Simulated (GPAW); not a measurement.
# Mn2B (I4/mcm): the Mn K absorption edge, part 2 of 3

What does one-electron theory with a core hole give for the Mn K edge of Mn2B (I4/mcm)?

GPAW 26.7.0; X-ray absorption from dipole matrix elements to empty bands, plane-wave PAW LDA.

So far. Step 2 (The field without a hole): The mesh shows no gap, so the system is treated as a metal and the core electron is put at the Fermi level (neutral cell). Step 3 (Spectrum without a core hole, Mn atom 1): Main maxima below 30 eV (height): 2.2 eV (0.50), 6.0 eV (0.59), 15.7 eV (1.83) and 19.7 eV (1.75). A K edge sees empty p states. The weak features of the first eV are p character mixed into the empty d bands; the main 4p edge lies above them.

## 5. Spectrum with XCH, Mn atom 1

The holes are 5.1 Å apart. In GPAW the data set carries the hole's charge, so charge=0 means a charged cell and charge=-1 a neutral one. The excited electron is kept in the cell, where it fills the lowest empty states and screens the hole. After the field has converged, empty bands are computed with the density fixed and the dipole matrix elements are summed.

Contents of xas.py:

```python
import numpy as np
from ase import Atoms
from ase.parallel import parprint, paropen
from gpaw import GPAW, PW, FermiDirac, Mixer, MixerDif, setup_paths
from gpaw.test import gen
setup_paths.insert(0, '.')
gen('Mn', name='fch1s', xcname='LDA', corehole=(1, 0, 1), write_xml=True)
from gpaw.mpi import world
world.barrier()

atoms = Atoms('Mn12B6',
    cell=[[0, 5.148, 0],
     [5.148, 0, 0],
     [-2.574, -2.574, -6.312]],
    scaled_positions=[[0.17033333, 0.99633333, 0.66666667],
     [0.837, 0.663, 0],
     [0.50366667, 0.32966667, 0.33333333],
     [0.67033333, 0.17033333, 0.66666667],
     [0.337, 0.837, 0],
     [0.00366667, 0.50366667, 0.33333333],
     [0.163, 0.337, 0],
     [0.82966667, 0.00366667, 0.33333333],
     [0.49633333, 0.67033333, 0.66666667],
     [0.663, 0.163, 0],
     [0.32966667, 0.82966667, 0.33333333],
     [0.99633333, 0.49633333, 0.66666667],
     [0.75, 0.75, 0.5],
     [0.41666667, 0.41666667, 0.83333333],
     [0.08333333, 0.08333333, 0.16666667],
     [0.91666667, 0.91666667, 0.83333333],
     [0.58333333, 0.58333333, 0.16666667],
     [0.25, 0.25, 0.5]],
    magmoms=[4.0, 4.0, 4.0, 4.0, 4.0, 4.0, 4.0, 4.0, 4.0, 4.0, 4.0, 4.0, 0.0, 0.0, 0.0, 0.0, 0.0, 0.0],
    pbc=True)
atoms.calc = calc = GPAW(legacy_gpaw=True, mode=PW(430, force_complex_dtype=True), xc='LDA', setups={0: 'fch1s'},
    kpts={'size': (4, 4, 4), 'gamma': True}, occupations=FermiDirac(0.1),
    charge=-1, mixer=MixerDif(0.05, 8, 50), maxiter=150,
    convergence={'density': 0.0001, 'eigenstates': 1e-6}, txt='scf.txt')
energy = atoms.get_potential_energy() + calc.get_reference_energy()
ef = calc.get_fermi_level()
out = dict(energy=energy, fermi=ef, forces=atoms.get_forces().tolist(), magmoms=atoms.get_magnetic_moments().tolist())
parprint(f'all-electron energy {energy:.4f} eV, Fermi level {ef:.4f} eV')
ev = np.array([[calc.get_eigenvalues(k, s) for k in range(len(calc.get_ibz_k_points()))] for s in range(calc.get_number_of_spins())])
out['homo'], out['lumo'], out['counts'] = ev[ev < ef].max(), ev[ev > ef].min(), sorted(set((ev < ef).sum((0, 2)).tolist()))
out['filled'] = (ev[:, 0] < ef).sum(1).tolist()

from ase.units import Ha
from gpaw.xas import dipole_matrix_elements
nb = int(calc.get_number_of_electrons() / 2) + 162
top, nb = nb, nb + 8 + nb // 12
nscf = calc.fixed_density(kpts={'size': (4, 4, 4), 'gamma': True}, nbands=nb,
    convergence={'bands': top, 'eigenstates': 5e-3}, maxiter=60, txt='nscf.txt')
cell = atoms.cell.array
ops = [cell.T @ U.T @ np.linalg.inv(cell.T) for U in nscf.wfs.kd.symmetry.op_scc]
E = np.arange(-6, 34, 0.1)
fwhm = np.interp(E, [4, 25], [1.16, 3.5])
Y, X, zero, highest = 0, 0, 1e9, 1e9
for spin in range(nscf.get_number_of_spins()):
    wfs = nscf.wfs
    mine = wfs.bd.get_slice()  # this rank's bands
    A = dipole_matrix_elements(wfs.setups[0])
    eps = np.zeros((wfs.kd.nibzkpts, nb))
    d = np.zeros((3, A.shape[1], wfs.kd.nibzkpts, nb), complex)
    for kpt in wfs.kpt_u:
        if kpt.s == spin and 0 in kpt.P_ani:
            eps[kpt.k, mine] = kpt.eps_n * Ha
            d[:, :, kpt.k, mine] = (kpt.weight * wfs.nspins / 2) ** 0.5 * np.inner(A, kpt.P_ani[0])
    world.sum(eps)
    world.sum(d)
    T = np.einsum('amkn,bmkn->abkn', d, d.conj()).real
    T = sum(np.einsum('ai,ijkn,bj->abkn', R, T, R) for R in ops) / len(ops)
    empty = eps > ef
    zero, highest = min(zero, eps[empty].min()), min(highest, eps[:, top - 1].min())
    lines = [(eps, T, empty)] if spin == 0 else lines + [(eps, T, empty)]
for eps, T, empty in lines:
    f = np.einsum('aakn->akn', T).reshape(3, -1)
    x = eps.ravel() - zero
    w = np.interp(x, E, fwhm) / 2.35482
    g = np.exp(-0.5 * ((E[:, None] - x) / w) ** 2) / (w * (2 * np.pi) ** 0.5)
    Y = Y + (f * empty.ravel()) @ g.T
    X = X + (f * ~empty.ravel()) @ g.T
out.update(E=E.round(2).tolist(), xas=Y.tolist(), xes=X.tolist(), zero=zero, valid=highest - zero, nk=len(eps), nb=nb)
for i in range(0, len(E), 10):
    parprint(f'{E[i]:7.2f}', *(f'{v:10.3e}' for v in Y[:, i]))
import json
with paropen('out.json', 'w') as f:
    json.dump(out, f)
```

Command:

```console
$ OMP_NUM_THREADS=1 mpirun -n 4 gpaw python xas.py
```

Numbers of over 12 decimals in the logs are rounded to 6 here.

Log:

```text
Input parameters:
  charge: -1
  convergence: {density: 0.0001,
                eigenstates: 1e-06}
  kpts: {gamma: True,
         size: (4, 4, 4)}
  maxiter: 150
  mixer: {backend: pulay,
          beta: 0.05,
          method: difference,
          nmaxold: 8,
          weight: 50}
  mode: {ecut: 430.0,
         force_complex_dtype: True,
         name: pw}
  occupations: {fixmagmom: False,
                name: fermi-dirac,
                width: 0.1}
  setups: {0: fch1s}

Initialize ...

[... PAW data sets ...]

Reference energy: -374882.773440  # eV

Spin-polarized calculation.
Initial magnetic moment: 48.000000

[... convergence settings ...]
Symmetries present (total): 1
  [... symmetry matrices ...]

64 k-points: 4 x 4 x 4 Monkhorst-Pack grid + [1/8,1/8,1/8]
36 k-points in the irreducible part of the Brillouin zone
       k-points in crystal coordinates                weights
   0:     0.00000000    0.00000000    0.00000000          1/64
   1:     0.00000000    0.00000000    0.25000000          2/64
   2:     0.00000000    0.00000000    0.50000000          1/64
   3:     0.00000000    0.25000000   -0.25000000          2/64
   4:     0.00000000    0.25000000    0.00000000          2/64
   5:     0.00000000    0.25000000    0.25000000          2/64
   6:     0.00000000    0.25000000    0.50000000          2/64
   7:     0.00000000    0.50000000    0.00000000          1/64
   8:     0.00000000    0.50000000    0.25000000          2/64
   9:     0.00000000    0.50000000    0.50000000          1/64
          ...
  35:     0.50000000    0.50000000    0.50000000          1/64

Wave functions: Plane wave expansion
  Cutoff energy: 430.000 eV
  Number of coefficients (min, max): 3380, 3413
  Pulay-stress correction: 0.000000 eV/Ang^3 (de/decut=0.000000)
  Using FFTW library
  Wavefunction extrapolation:
    Improved wavefunction reuse through dual PAW basis

Occupation numbers: Fermi-Dirac:
  width: 0.1000  # eV

Eigensolver
   Davidson(niter=2)

Densities:
  Coarse grid: 25*25*35 grid
  Fine grid: 50*50*70 grid
  Total Charge: 0.000000

Density mixing:
  Method: difference
  Backend: pulay
  Linear mixing parameter: 0.05
  old densities: 8
  Width of damping distribution: 1.1
  Damping of long wavelength oscillations: 50

[... Hamiltonian set-up ...]
Number of atoms: 18
Number of atomic orbitals: 180
Number of bands in calculation: 153
Number of valence electrons: 199
Bands to converge: occupied

... initialized

Initializing position-dependent things.

Density initialized from atomic densities
Creating initial wave functions:
  153 bands from LCAO basis set

              Mn     Mn
                     Mn
              Mn  B
          Mn
          B  Mn   Mn
              Mn  B
         MB  Mn
              Mn  B
                 Mn
          B

Atomic positions and initial magnetic moments

Positions:
   0 Mn     3.413124   -0.839124   -4.208000    ( 0.0000,  0.0000,  4.0000)
   1 Mn     3.413124    4.308876    0.000000    ( 0.0000,  0.0000,  4.0000)
   2 Mn     0.839124    1.734876   -2.104000    ( 0.0000,  0.0000,  4.0000)
   3 Mn    -0.839124    1.734876   -4.208000    ( 0.0000,  0.0000,  4.0000)
   4 Mn     4.308876    1.734876    0.000000    ( 0.0000,  0.0000,  4.0000)
   5 Mn     1.734876   -0.839124   -2.104000    ( 0.0000,  0.0000,  4.0000)
   6 Mn     1.734876    0.839124    0.000000    ( 0.0000,  0.0000,  4.0000)
[...]
15 B      2.574000    2.574000   -5.260000    ( 0.0000,  0.0000,  0.0000)
  16 B      2.574000    2.574000   -1.052000    ( 0.0000,  0.0000,  0.0000)
  17 B      0.000000    0.000000   -3.156000    ( 0.0000,  0.0000,  0.0000)

Unit cell:
           periodic     x           y           z      points  spacing
  1. axis:    yes    0.000000    5.148000    0.000000    25     0.1907
  2. axis:    yes    5.148000    0.000000    0.000000    25     0.1907
[...]
Local magnetic moments:
   0 Mn ( 0.000000,  0.000000, -0.832935)
   1 Mn ( 0.000000,  0.000000, -0.149368)
   2 Mn ( 0.000000,  0.000000, -0.149821)
   3 Mn ( 0.000000,  0.000000, -0.127600)
   4 Mn ( 0.000000,  0.000000,  0.041513)
   5 Mn ( 0.000000,  0.000000,  0.041242)
   6 Mn ( 0.000000,  0.000000,  0.106926)
   7 Mn ( 0.000000,  0.000000,  0.106816)
   8 Mn ( 0.000000,  0.000000,  0.329505)
   9 Mn ( 0.000000,  0.000000,  0.041518)
  10 Mn ( 0.000000,  0.000000,  0.041235)
  11 Mn ( 0.000000,  0.000000, -0.127602)
  12 B  ( 0.000000,  0.000000,  0.001490)
  13 B  ( 0.000000,  0.000000,  0.001490)
  14 B  ( 0.000000,  0.000000,  0.000122)
  15 B  ( 0.000000,  0.000000,  0.001490)
  16 B  ( 0.000000,  0.000000,  0.000122)
  17 B  ( 0.000000,  0.000000,  0.001490)

Energy contributions relative to reference atoms: (reference = -374882.773440)

Kinetic:        -19.501025
Potential:       +3.366961
External:        +0.000000
XC:            -208.053489
Entropy (-ST):   -0.676986
Local:           +2.294023
SIC:             +0.000000
--------------------------
Free energy:   -222.570516
Extrapolated:  -222.232023

Spin contamination: 0.810736 electrons
Showing only first 2 kpts
                      Up                     Down
 Kpt  Band  Eigenvalues  Occupancy  Eigenvalues  Occupancy
  0    97      9.94024    0.99659      9.90966    0.99749
  0    98      9.94793    0.99632      9.94899    0.99628
  0    99     10.33616    0.84805     10.28314    0.90462
  0   100     10.36497    0.80710     10.35327    0.82467

  1    97     10.05108    0.98975      9.96340    0.99571
  1    98     10.07542    0.98696     10.04349    0.99049
  1    99     10.10676    0.98225     10.06361    0.98840
  1   100     10.11344    0.98105     10.08975    0.98498

Fermi level: 10.50810

No gap
No difference between direct/indirect transitions

Forces in eV/Ang:
  0 Mn   -0.11059    0.11059    0.00002
  1 Mn   -0.17731    0.17731    0.00241
  2 Mn   -0.17730    0.17730   -0.00240
  3 Mn    0.29943    0.18631   -0.00001
  4 Mn    0.15101    0.15774   -0.07712
  5 Mn    0.15104    0.15776    0.07710
  6 Mn    0.20752   -0.20752   -0.12182
[...]
15 B     0.01889    0.05884    0.03431
 16 B     0.01393   -0.01392   -0.00001
 17 B    -0.05884   -0.01890   -0.03429
Scalar-relativistic atomic LDA calculation for Mn (Manganese, Z=25)
Core hole in 1s state (1s occupation: 1.0)
600 radial gridpoints.
|------------------------------------------------|
|------------------------------------------------|
[... the atom generator's iteration count ...]

Energy contributions:
-------------------------
Kinetic:     +922.704224
XC:           -42.900924
Potential:  -1794.747360
-------------------------
Total:       -914.944061

state      eigenvalue         ekin         rmax
-----------------------------------------------
1s^1.0 :  -246.461378   313.066191        0.040
2s^2.0 :   -29.879301    59.015817        0.227
2p^6.0 :   -26.182959    58.698463        0.181
3s^2.0 :    -3.886191    13.056344        0.709
3p^6.0 :    -2.747976    11.710254        0.711
3d^5.0 :    -0.817995     7.936047        0.690
4s^2.0 :    -0.517955     1.680586        2.209
4p^0.0 :    -0.321151     1.146628        2.641
-----------------------------------------------
(units: Bohr and Hartree)

Generating PAW setup
Kinetic energy of the core from tauc = 788.605039
Cutoffs:
rc(s)=2.410
rc(p)=2.420
rc(d)=2.150
rc(vbar)=2.350
rc(comp)=2.290
rc(nct)=2.420

Kinetic energy of the core states: 783.288602
Charge: 1.0
Core electrons: 9.0
Valence electrons: 15.0
Pseudo-core charge: 0.000000
Shape function alpha=1.907
Pseudo-electron charge 3.904841
state    eigenvalue         norm
--------------------------------
3s(2) :    -3.886191     0.080538
4s(2) :    -0.517955     1.109926
3p(6) :    -2.747976     0.061417
4p(0) :    -0.321151     1.012683
3d(5) :    -0.817995     0.231082
*d    :     0.182005
--------------------------------

Diagonalizing with gridspacing h=0.050

state   all-electron     PAW
-------------------------------
3s:      -3.886191    -3.886504
3p:      -2.747976    -2.748756
3d:      -0.817995    -0.819363
*f:                   -0.022208
-------------------------------
all-electron energy -375105.0055 eV, Fermi level 10.5081 eV
  -6.00  1.623e-41  1.623e-41  1.024e-41
  -5.00  1.436e-31  1.436e-31  9.222e-32
  -4.00  2.181e-23  2.181e-23  1.424e-23
  -3.00  5.833e-17  5.833e-17  3.840e-17
  -2.00  2.887e-12  2.887e-12  1.879e-12
  -1.00  2.954e-09  2.954e-09  1.863e-09
  -0.00  8.480e-08  8.480e-08  5.582e-08
[...]
31.00  5.206e-07  5.206e-07  4.595e-07
  32.00  5.044e-07  5.044e-07  4.425e-07
  33.00  4.760e-07  4.760e-07  4.390e-07
[key lines of the parts left out:]
Converged after 24 iterations.
Dipole moment: (-0.007312, 0.155444, 0.003707) |e|*Ang
```

Wall time 11 min (4 MPI ranks of Intel Xeon Platinum 8488C (Sapphire Rapids), shared host); peak memory 1.2 GiB; 46 min of CPU time.

The Mn K spectrum, Mn atom 1, excited-electron core hole (neutral cell) (energy from the lowest empty level; intensity scaled to a mean of 1 over the first 20 eV; polarised curves are means over the symmetry-equivalent atoms):

```
E (eV)  isotropic  ε ⊥ c  ε ∥ c
  -2.0       0.00   0.00   0.00
  -0.5       0.04   0.05   0.03
   1.0       0.37   0.40   0.33
   2.5       0.49   0.51   0.45
   4.0       0.40   0.34   0.51
   5.5       0.54   0.65   0.31
   7.0       0.45   0.52   0.29
   8.5       0.45   0.50   0.36
  10.0       0.87   0.82   0.97
  11.5       1.32   1.25   1.46
  13.0       1.41   1.22   1.80
  14.5       1.73   1.55   2.08
  16.0       1.76   1.78   1.72
  17.5       1.66   1.80   1.36
  19.0       1.65   1.80   1.35
  20.5       1.57   1.64   1.44
  22.0       1.25   1.24   1.26
  23.5       0.93   0.91   0.98
  25.0       0.87   0.87   0.87
  26.5       0.92   0.95   0.84
  28.0       0.96   1.01   0.85
  29.5       1.00   1.04   0.93
  31.0       1.01   1.05   0.93
```

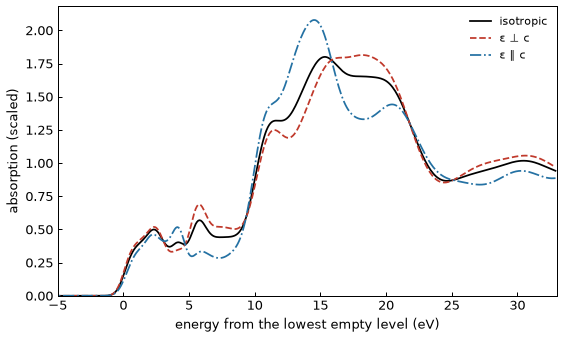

The Mn K edge, Mn atom 1, excited-electron core hole (neutral cell): main maxima at 2.3, 5.8 and 15.3 eV.

Main maxima below 30 eV (height): 2.3 eV (0.50), 5.8 eV (0.57) and 15.3 eV (1.80). 

The total-energy difference is 6518.58 eV.

## 6. Cell without a hole, the energy reference

The cell and mesh change for the next run, so it gets a reference energy of its own.

Contents of scf.py:

```python
import numpy as np
from ase import Atoms
from ase.parallel import parprint, paropen
from gpaw import GPAW, PW, FermiDirac, Mixer, MixerDif, setup_paths
from gpaw.test import gen
setup_paths.insert(0, '.')
gen('Mn', name='nch1s', xcname='LDA', corehole=(1, 0, 0), write_xml=True)
from gpaw.mpi import world
world.barrier()

atoms = Atoms('Mn4B2',
    cell=[[-2.574, 2.574, 2.104],
     [2.574, -2.574, 2.104],
     [2.574, 2.574, -2.104]],
    scaled_positions=[[0.837, 0.663, 0.5],
     [0.337, 0.837, 0.174],
     [0.163, 0.337, 0.5],
     [0.663, 0.163, 0.826],
     [0.75, 0.75, 0],
     [0.25, 0.25, 0]],
    magmoms=[4.0, 4.0, 4.0, 4.0, 0.0, 0.0],
    pbc=True)
atoms.calc = calc = GPAW(legacy_gpaw=True, mode=PW(430, force_complex_dtype=True), xc='LDA', setups={0: 'nch1s'},
    kpts={'size': (5, 5, 5), 'gamma': True}, occupations=FermiDirac(0.1),
    charge=0, mixer=MixerDif(0.05, 8, 50), maxiter=150,
    convergence={'density': 0.0001, 'eigenstates': 1e-6}, txt='scf.txt')
energy = atoms.get_potential_energy() + calc.get_reference_energy()
ef = calc.get_fermi_level()
out = dict(energy=energy, fermi=ef, forces=atoms.get_forces().tolist(), magmoms=atoms.get_magnetic_moments().tolist())
parprint(f'all-electron energy {energy:.4f} eV, Fermi level {ef:.4f} eV')
ev = np.array([[calc.get_eigenvalues(k, s) for k in range(len(calc.get_ibz_k_points()))] for s in range(calc.get_number_of_spins())])
out['homo'], out['lumo'], out['counts'] = ev[ev < ef].max(), ev[ev > ef].min(), sorted(set((ev < ef).sum((0, 2)).tolist()))
out['filled'] = (ev[:, 0] < ef).sum(1).tolist()
import json
with paropen('out.json', 'w') as f:
    json.dump(out, f)
```

Command:

```console
$ OMP_NUM_THREADS=1 mpirun -n 4 gpaw python scf.py
```

Log:

```text
Input parameters:
  convergence: {density: 0.0001,
                eigenstates: 1e-06}
  kpts: {gamma: True,
         size: (5, 5, 5)}
  maxiter: 150
  mixer: {backend: pulay,
          beta: 0.05,
          method: difference,
          nmaxold: 8,
          weight: 50}
  mode: {ecut: 430.0,
         force_complex_dtype: True,
         name: pw}
  occupations: {fixmagmom: False,
                name: fermi-dirac,
[...]
4s(2) :    -0.194105     1.047649
3p(6) :    -2.002579     0.093479
4p(0) :    -0.054042     0.998675
3d(5) :    -0.257567     0.346582
*d    :     0.742433
--------------------------------

Diagonalizing with gridspacing h=0.050

state   all-electron     PAW
-------------------------------
3s:      -3.137901    -3.138225
3p:      -2.002579    -2.003494
3d:      -0.257567    -0.258868
*f:                    0.069536
-------------------------------
all-electron energy -127207.8698 eV, Fermi level 10.5572 eV
[key lines of the parts left out:]
Converged after 13 iterations.
Dipole moment: (0.000001, -0.000001, -0.000003) |e|*Ang
Free energy:    -60.858519
Fermi level: 10.55720
```

The job ended after 32 s (4 MPI ranks; peak memory 0.3 GiB; 2.1 min of CPU time).

(Part 2 of 3 ends here.)

[Banner, clock and machine lines of the logs are left out without a mark of their own.]

[Logs are printed without paths, hosts, clocks, repeated set-up lines and the standing remarks that a program may print on its own settings, such as how far it seeks lower states.]

[Hosts, paths, dates, database ids (printed as entryN), source tags and the programs' standing remarks are cut or masked in the printed files.]

[Lists of maxima count a maximum above −3 eV only where it reaches 4 % of the highest in the window and stands out from its surroundings by 2 % of it (1.5 % where it reaches 55 %); shoulders and weaker maxima are passed over, and of the rest the first, up to two pre-edge ones and the few strongest are named.]
